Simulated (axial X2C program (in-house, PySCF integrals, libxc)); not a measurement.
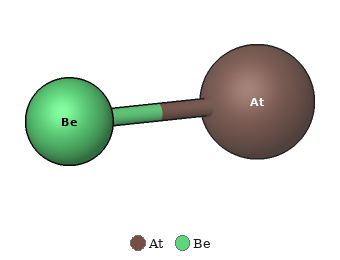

Figure 1. The molecule at the reference distance of 2.302 Å.

## Relativistic diatomic calculation, with input and output: AtBe

AtBe, single determinant with M_S = 1/2 and |Λ| = 0. Computed at this level: TPSSh, spin-free X2C-1e, At dyall-cv3z, Be dyall-cv3z (cores contracted) (axial X2C program (in-house, PySCF integrals, libxc)).

Input file:
```
{"zs": [85, 4], "q": 0, "bas": ["dyall-cv3z", "dyall-cv3z"], "levels": ["PBE0", "HF", "r2SCAN0", "LDA", "TPSSh"], "cc": true, "r0": 2.49, "thr": -2.0, "nmax": 140}
```

The line is the task of a batch: nuclear charges, charge, bases, the levels to run, a first guess of the distance and further settings. This report covers TPSSh without spin-orbit coupling. The log is that of the reference distance 2.302 Å.

Hardware: 2 threads of Arm Neoverse V1, 24 GiB of memory available, shared host.

Launched within a batch (the task file carries these settings):
```bash
python <driver script> task.json out
```

Output:
```
spin-free X2C-1e  TPSSh
basis functions 202  fitting functions 1068  grid points 5080
iter        total energy     max residual
   1     -22887.754344750     1.53e-01
   2     -22887.755514565     1.09e-02
   3     -22887.755184017     1.12e-02
   4     -22887.755862385     1.18e-03
   5     -22887.755912589     2.78e-04
   6     -22887.755914258     5.05e-05
   7     -22887.755914314     9.62e-06
   8     -22887.755914317     4.45e-06
   9     -22887.755914317     8.73e-07
converged
one-electron -31394.48580326  Coulomb 8851.70240405  exact exchange -41.74615798  xc functional -381.38458984  nuclear repulsion 78.15823272
```

The points of the curve:

```
R (Å)    E (hartree)  dipole (D; origin at the first atom, positive when the second is positive)  highest filled (eV)  lowest empty (eV)
2.003  −22887.735730                                                                       −0.72                −5.16              −3.43
2.095  −22887.747943                                                                       −0.40                −5.31              −3.57
2.164  −22887.753056                                                                       −0.14                −5.42              −3.67
2.233  −22887.755504                                                                        0.13                −5.53              −3.77
2.302  −22887.755914                                                                        0.40                −5.64              −3.86
2.383  −22887.754418                                                                        0.73                −5.76              −3.95
2.463  −22887.751349                                                                        1.05                −5.88              −4.04
2.567  −22887.745832                                                                        1.47                −6.03              −4.13
2.693  −22887.737610                                                                        1.96                −6.18              −4.24
2.877  −22887.724511                                                                        2.62                −6.37              −4.39
3.131  −22887.707135                                                                        3.30                −6.19              −4.59
3.453  −22887.689486                                                                        3.63                −6.12              −4.85
```

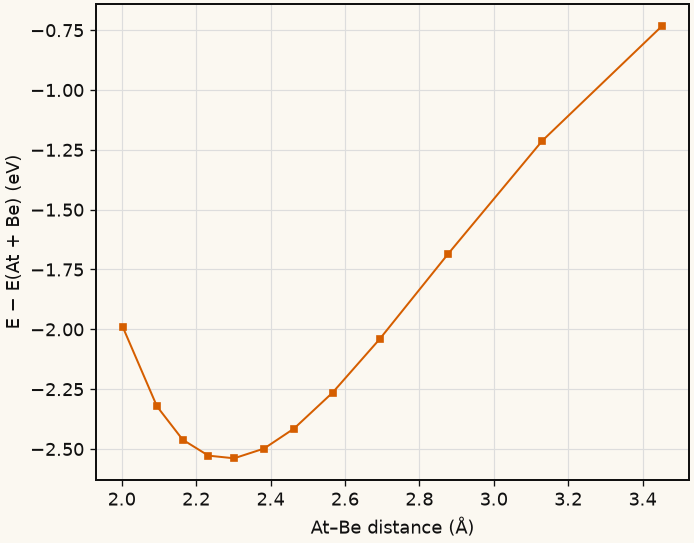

Figure 2. Energy at 12 bond lengths, for one set of occupations held fixed; the line joins the points. A polynomial of degree 6 through 9 points gives rₑ = 2.283 Å, ωₑ = 551.5 cm⁻¹, ωₑxₑ = 2.9 cm⁻¹ and Bₑ = 0.3744 cm⁻¹. The minimum lies 2.54 eV below At + Be, each computed as one determinant at the same level.

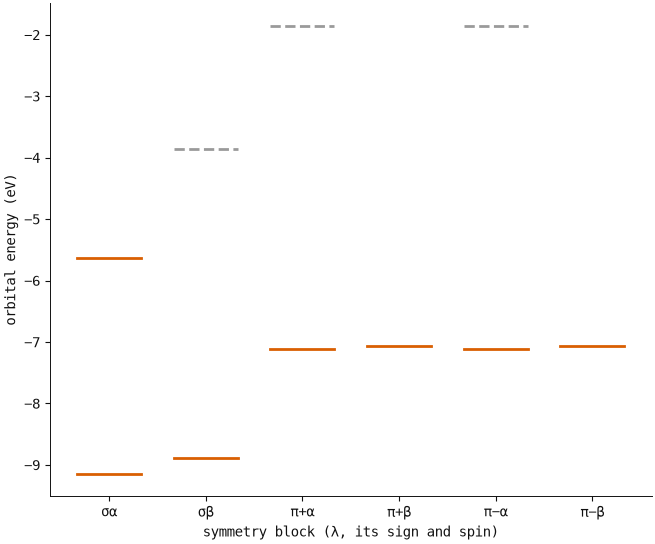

Figure 3. Orbital energies near the frontier at 2.30 Å, filled (solid) and empty (dashed); a label such as π−α means λ = −1 and α spin. The highest filled orbital (σα; 46 % Be s, 40 % Be p) lies at −5.64 eV, the lowest empty one (σβ; 54 % Be s, 36 % Be p) at −3.86 eV.

Results in brief:

| quantity | value |
| --- | --- |
| outcome | converged |
| bond length rₑ | 2.283 Å |
| ωₑ | 551.5 cm⁻¹ |
| energy at the minimum | −22887.75598 hartree |
| depth below the fragments | 2.54 eV |
| largest ⟨S²⟩ along the curve | 0.80 |
| wall time | 10 s (CPU time 20 s) |
